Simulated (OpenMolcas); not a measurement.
**C12H10O (SMILES c1ccc(Oc2ccccc2)cc1), step by step**

Wanted: a series of 14 runs (HF/ANO-S-MB, CASSCF(4,4)/ANO-S-VDZ, CASPT2(4,4)/ANO-S-VDZ) of C12H10O. The setting varied is the number of roots. 

The results are computed with OpenMolcas 26.06.

### Step 1. The molecule

The species is C12H10O (23 atoms), meant as a singlet with charge 0. SMILES: `c1ccc(Oc2ccccc2)cc1`. Geometry: relaxed at GFN2-xTB. This is one conformer, not always the lowest.

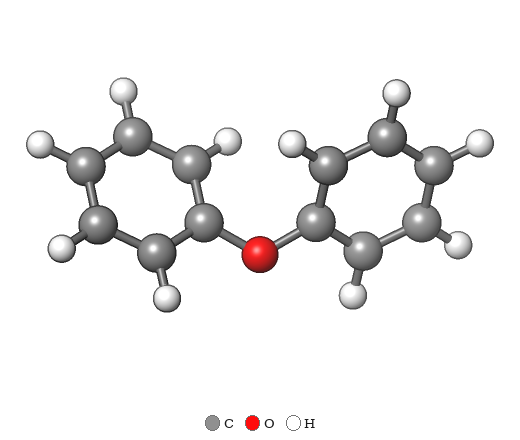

The structure, seen from a chosen angle (carbon grey, oxygen red, hydrogen white).

### Step 2. The energy at HF/ANO-S-MB (run 1)

Input file input.xyz:

```xyz
23

C     -1.544560    -2.440610    -2.376920
C     -0.438250    -3.087340    -1.851250
C      0.466460    -2.396950    -1.067880
C      0.269340    -1.044260    -0.806280
O      1.238310    -0.406980    -0.077160
C      0.922850     0.652410     0.732150
C     -0.280790     0.751890     1.422330
C     -0.498300     1.823490     2.268990
C      0.475280     2.792100     2.443370
C      1.681020     2.680380     1.770910
C      1.907850     1.618050     0.917210
C     -0.830090    -0.388280    -1.350180
C     -1.732050    -1.091940    -2.127250
H     -2.253860    -2.983160    -2.983230
H     -0.279850    -4.137110    -2.048740
H      1.334070    -2.885390    -0.652220
H     -1.035530    -0.011860     1.301880
H     -1.436130     1.896520     2.799700
H      0.297340     3.626430     3.104730
H      2.449380     3.426570     1.908790
H      2.842120     1.515230     0.387470
H     -0.969570     0.668170    -1.171870
H     -2.585050    -0.577370    -2.544550
```

Input file step1.inp:

```
* C12H10O Hartree-Fock

&GATEWAY
 Coord
 input.xyz
 Basis
 ANO-S-MB
 Group
 NoSym

&SEWARD

&SCF
 PrOrbitals
 0
```

Run with:

```bash
$ export MOLCAS_MEM=1860
$ pymolcas step1.inp > step1.log
```

Standard output:

```text
--- Start Module: gateway ---
[...]
--- Stop Module: gateway /rc=_RC_ALL_IS_WELL_ ---
--- Start Module: seward ---
[...]
      Basis functions           75
--- Stop Module: seward /rc=_RC_ALL_IS_WELL_ ---
[...]
--- Start Module: scf ---
[...]
       Convergence after  12 Iterations
[...]
::    Total SCF energy                               -534.0067003646
[...]
      Total spin, S                                     0.0000000000
[...]
      Total electronic charge=   90.000000
      Total            charge=   -0.000000
[...]
      Dipole Moment (debye):
      Origin of the operator (angstrom)=    0.1349   -0.0443   -0.0084
                   X= -1.1473E+00               Y=  3.7818E-01               Z=  7.2580E-02           Total=  1.2102E+00
      Quadrupole Moment (debye*angstrom):
[...]
--- Stop Module: scf /rc=_RC_ALL_IS_WELL_ ---
[...]
```

Wall time 14 s (1 thread of Arm Neoverse V1, shared host); peak memory 0.43 GiB.

### Step 3. The vertical excitations at CASSCF(4,4)/ANO-S-VDZ (RICD fitting, 3 states averaged) (run 2)

input.xyz is that of step 2.

Input file step2.input:

```
&gateway
 coord=input.xyz
 basis=ANO-S-MB
 group=NoSym

&seward

&rasscf
 fileorb=$CurrDir/step1.ScfOrb
 alter=4
 1 30 44
 1 33 45
 1 46 61
 1 47 69
 spin=1
 nactel=4 0 0
 inactive=43
 ras2=4
 ciroot=3 3 1
 orblisting=Nothing
>>> COPY $Project.RunFile RUNFIL1
>>> COPY $Project.RasOrb INPORB

&gateway
 coord=input.xyz
 basis=ANO-S-VDZ
 group=NoSym
 ricd

&seward
>>> COPY $Project.RunFile RUNFIL2

&expbas

&rasscf
 fileorb=$Project.ExpOrb
 spin=1
 nactel=4 0 0
 inactive=43
 ras2=4
 ciroot=3 3 1
 orblisting=Nothing
```

Run with:

```bash
$ export MOLCAS_MEM=1860
$ pymolcas step2.input > step2.log
```

Standard output:

```text
[...]
      Basis functions           75
[...]
      Number of active orbitals                  4
[...]
      Spin quantum number                      0.0
[...]
      Active orbitals                            4
[...]
      Number of CSFs                            20
[...]
      Number of root(s) required                 3
[...]
      Convergence after 93 iterations
[...]
      Natural orbitals and occupation numbers for root  1
      sym 1:   1.931330   1.937585   0.069618   0.061467
      Natural orbitals and occupation numbers for root  2
      sym 1:   1.470382   1.321084   0.681477   0.527057
      Natural orbitals and occupation numbers for root  3
      sym 1:   1.915877   1.140529   0.085721   0.857873
      ************************************************************************************************************************
      *                                                    Final results                                                     *
[...]
::    RASSCF root number  1 Total energy:   -534.04494530
::    RASSCF root number  2 Total energy:   -533.80684354
::    RASSCF root number  3 Total energy:   -533.71593328
[...]
      Basis functions          137
[...]
      Convergence after 23 iterations
[...]
      Natural orbitals and occupation numbers for root  1
      sym 1:   1.934438   1.947593   0.065697   0.052271
      Natural orbitals and occupation numbers for root  2
      sym 1:   1.482161   1.335666   0.670247   0.511927
      Natural orbitals and occupation numbers for root  3
      sym 1:   1.911946   1.135865   0.081453   0.870735
[...]
::    RASSCF root number  1 Total energy:   -534.95904196
::    RASSCF root number  2 Total energy:   -534.72794804
::    RASSCF root number  3 Total energy:   -534.66018472
[...]
      Total electronic charge=   90.000000
      Total            charge=   -0.000000
[...]
```

Run time: 56 s. Hardware: 1 thread of Arm Neoverse V1, shared host; peak memory 0.43 GiB.

The roots found:

| excited state | energy (eV) |
| --- | --- |
| 1 | 6.288 |
| 2 | 8.132 |

Runs 3 to 10 aren't shown in full; the table further down has their settings and results.

### Step 4. The excited states at CASPT2(4,4)/ANO-S-VDZ (RICD fitting, ipea shift 0.25 Eh, pt2 variant MS, 6 states averaged) (run 11)

input.xyz is that of step 3.

Input file step11.inp:

```
&GATEWAY
Coord=input.xyz
Basis=ANO-S-VDZ
Group=NoSym
RICD
&SEWARD
&RASSCF
FileOrb=$CurrDir/step2.RasOrb
Spin=1
Nactel=4 0 0
Inactive=43
Ras2=4
CIRoot=6 6 1
OrbListing=Nothing
&CASPT2
Multistate=all
Imaginary=0.2
&RASSI
NrOfJobIphs=1 all
IphNames
JOBMIX
EJob
```

Run with:

```bash
$ export MOLCAS_MEM=1860
$ pymolcas step11.inp > step11.log
```

Standard output:

```text
--- Start Module: gateway ---
[...]
      Basis functions          137
[...]
      Number of active orbitals                  4
[...]
      Spin quantum number                      0.0
[...]
      Active orbitals                            4
[...]
      Number of CSFs                            20
[...]
      Number of root(s) required                 6
[...]
      Convergence after 27 iterations
[...]
      Natural orbitals and occupation numbers for root  1
      sym 1:   1.947915   1.951314   0.052408   0.048363
      Natural orbitals and occupation numbers for root  2
      sym 1:   1.605413   1.335803   0.647167   0.411616
      Natural orbitals and occupation numbers for root  3
      sym 1:   1.645488   1.347969   0.352847   0.653696
      Natural orbitals and occupation numbers for root  4
      sym 1:   1.317274   1.594266   0.395411   0.693048
      Natural orbitals and occupation numbers for root  5
      sym 1:   1.329749   1.572345   0.691755   0.406151
      Natural orbitals and occupation numbers for root  6
      sym 1:   1.170299   0.841496   0.863232   1.124973
      ************************************************************************************************************************
      *                                                    Final results                                                     *
[...]
::    RASSCF root number  1 Total energy:   -534.95406052
::    RASSCF root number  2 Total energy:   -534.71136538
[...]
      Total electronic charge=   90.000000
      Total            charge=   -0.000000
[...]
--- Start Module: caspt2 ---
[...]
::    RASSI State    3     Total energy:    -535.76799717317476
::    RASSI State    4     Total energy:    -535.73054210718306
::    RASSI State    5     Total energy:    -535.72910080302404
::    RASSI State    6     Total energy:    -535.61036642337399
[...]
```

Wall time 69 s (1 thread of Arm Neoverse V1, shared host); peak memory 0.15 GiB.

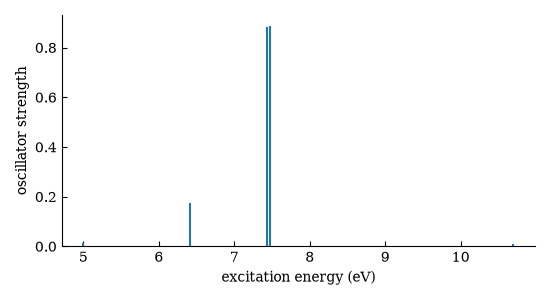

Vertical excitations as sticks.

The roots found:

| excited state | energy (eV) | strength |
| --- | --- | --- |
| 1 | 4.999 | 0.0151 |
| 2 | 6.409 | 0.1751 |
| 3 | 7.429 | 0.8842 |
| 4 | 7.468 | 0.8868 |
| 5 | 10.699 | 0.0100 |

Runs 12 to 13 aren't shown in full; the table further down has their settings and results.

### Step 5. The distorted shape: the energy at CASPT2(4,4)/ANO-S-VDZ (RICD fitting, ipea shift 0.25 Eh, pt2 variant SS) (run 14)

Input file step14.inp:

```
* C12H10O CASPT2
>>> EXPORT MOLCAS_PRINT=2

&gateway
 coord
 23
 angstrom
 C       -1.331291      -2.569264      -2.272586
 C       -0.224981      -3.215994      -1.746916
 C        0.679729      -2.525604      -0.963546
 C        0.482609      -1.172914      -0.701946
 O        1.451579      -0.535634       0.027174
 C        1.136119       0.523756       0.836484
 C       -0.067521       0.623236       1.526664
 C       -0.285031       1.694836       2.373324
 C        0.688549       2.663446       2.547704
 C        1.894289       2.551726       1.875244
 C        2.121119       1.489396       1.021544
 C       -0.616821      -0.516934      -1.245846
 C       -1.518781      -1.220594      -2.022916
 H       -2.040591      -3.111814      -2.878896
 H       -0.066581      -4.265764      -1.944406
 H        1.547339      -3.014044      -0.547886
 H       -0.822261      -0.140514       1.406214
 H       -1.222861       1.767866       2.904034
 H        0.510609       3.497776       3.209064
 H        2.662649       3.297916       2.013124
 H        3.055389       1.386576       0.491804
 H       -0.756301       0.539516      -1.067536
 H       -2.585050      -0.577370      -2.544550
 basis
 ANO-S-VDZ
 group
 NoSym
 ricd

&seward

&rasscf
 fileorb
 $CurrDir/step2.RasOrb
 spin
 1
 nactel
 4 0 0
 inactive
 43
 ras2
 4
 orblisting
 Nothing

&caspt2
 imaginary
 0.2

&rassi
 nrofjobiphs
 1 all
 iphnames
 JOBMIX
 ejob
```

Run with:

```bash
$ export MOLCAS_MEM=1860
$ pymolcas step14.inp > step14.log
```

Standard output:

```text
--- Start Module: gateway ---
[...]
--- Stop Module: gateway /rc=_RC_ALL_IS_WELL_ ---
[...]
      Basis functions          137
[...]
      Number of active orbitals                  4
[...]
      Spin quantum number                      0.0
[...]
      Active orbitals                            4
[...]
      Number of CSFs                            20
[...]
      Number of root(s) required                 1
[...]
      Convergence after 21 iterations
[...]
      printout of CI-coefficients larger than  0.05 for root  1
      energy=    -534.934992
      conf/sym  1111     Coeff  Weight
             1  2200  -0.96618 0.93350
             8  2002   0.14286 0.02041
            10  udud  -0.09755 0.00952
            12  0220   0.13599 0.01849
            15  uudd  -0.10243 0.01049
      Natural orbitals and occupation numbers for root  1
      sym 1:   1.934343   1.930590   0.065834   0.069233
      ************************************************************************************************************************
      *                                                    Final results                                                     *
[...]
::    RASSCF root number  1 Total energy:   -534.93499207
[...]
      Total electronic charge=   90.000000
      Total            charge=   -0.000000
[...]
--- Start Module: caspt2 ---
[...]
      E2 (Variational):          -1.0427187380
      Total energy:            -535.9777108098
[...]
      Reference weight:           0.69774
[...]
::    CASPT2 Root  1     Total energy:   -535.97771081
[...]
--- Start Module: rassi ---
[...]
::    RASSI State    1     Total energy:    -535.97771080976906
[...]
  SPIN-FREE ENERGIES:
  (Shifted by EMIN (a.u.) =       -535.9777108098)
 SF State       Relative EMIN(au)   Rel lowest level(eV)    D:o, cm**(-1)
     1             0.0000000000        0.0000000000              0.0000
[...]
```

It took 28 s on 1 thread of Arm Neoverse V1, shared host; peak memory 0.12 GiB.

### Step 6. Overview of the runs

| run | level | number of roots | integral approximation | partner | energy (Eh) | dipole moment (D) of the reference | wall time |
| --- | --- | --- | --- | --- | --- | --- | --- |
| 1 | HF/ANO-S-MB | – | none | base | -534.006700 | 1.21 | 14 s |
| 2 | CASSCF(4,4)/ANO-S-VDZ (RICD fitting, 3 states averaged) | 3 | RICD | base | -534.959042 | 1.62 | 56 s |
| 3 | CASPT2(4,4)/ANO-S-VDZ (RICD fitting, ipea shift 0.25 Eh, pt2 variant SS) | 1 | RICD | base | -536.002418 | 1.57 | 29 s |
| 4 | CASPT2(4,4)/ANO-S-VDZ (RICD fitting, ipea shift 0.25 Eh, pt2 variant SS) | 1 | RICD | C13–H23 1.35 Å | – | – | 28 s |
| 5 | CASPT2(4,4)/ANO-S-VDZ (RICD fitting, ipea shift 0.25 Eh, pt2 variant MS, 2 states averaged) | 2 | RICD | base | -536.001979 | 1.53 | 45 s |
| 6 | CASPT2(4,4)/ANO-S-VDZ (RICD fitting, ipea shift 0.25 Eh, pt2 variant SS) | 1 | RICD | C13–H23 1.35 Å | – | – | 28 s |
| 7 | CASPT2(4,4)/ANO-S-VDZ (RICD fitting, ipea shift 0.25 Eh, pt2 variant MS, 3 states averaged) | 3 | RICD | base | -536.002956 | 1.62 | 34 s |
| 8 | CASPT2(4,4)/ANO-S-VDZ (RICD fitting, ipea shift 0.25 Eh, pt2 variant SS) | 1 | RICD | C13–H23 1.35 Å | – | – | 28 s |
| 9 | CASPT2(4,4)/ANO-S-VDZ (RICD fitting, ipea shift 0.25 Eh, pt2 variant MS, 4 states averaged) | 4 | RICD | base | -536.003145 | 1.60 | 62 s |
| 10 | CASPT2(4,4)/ANO-S-VDZ (RICD fitting, ipea shift 0.25 Eh, pt2 variant SS) | 1 | RICD | C13–H23 1.35 Å | – | – | 28 s |
| 11 | CASPT2(4,4)/ANO-S-VDZ (RICD fitting, ipea shift 0.25 Eh, pt2 variant MS, 6 states averaged) | 6 | RICD | base | -536.003539 | 1.65 | 69 s |
| 12 | CASPT2(4,4)/ANO-S-VDZ (RICD fitting, ipea shift 0.25 Eh, pt2 variant SS) | 1 | RICD | C13–H23 1.35 Å | – | – | 28 s |
| 13 | CASPT2(4,4)/ANO-S-VDZ (RICD fitting, ipea shift 0.25 Eh, pt2 variant MS, 8 states averaged) | 8 | RICD | base | -536.003663 | 1.71 | 87 s |
| 14 | CASPT2(4,4)/ANO-S-VDZ (RICD fitting, ipea shift 0.25 Eh, pt2 variant SS) | 1 | RICD | C13–H23 1.35 Å | – | – | 28 s |

### Step 7. Results

| quantity | value |
| --- | --- |
| run 13, CASPT2(4,4)/ANO-S-VDZ: energy of the lowest of 8 roots | -536.00366 Eh |
| run 13, CASPT2(4,4)/ANO-S-VDZ: dipole moment (CASSCF density) | 1.71 D |
| run 13, CASPT2(4,4)/ANO-S-VDZ: lowest excitation energy within this active space | 4.95 eV |

In run 1 the basis is minimal, so the values are rough. All runs together took 9.4 min, the longest 87 s. 6 of the 14 runs ended normally but are set aside, since settings or state are in doubt.
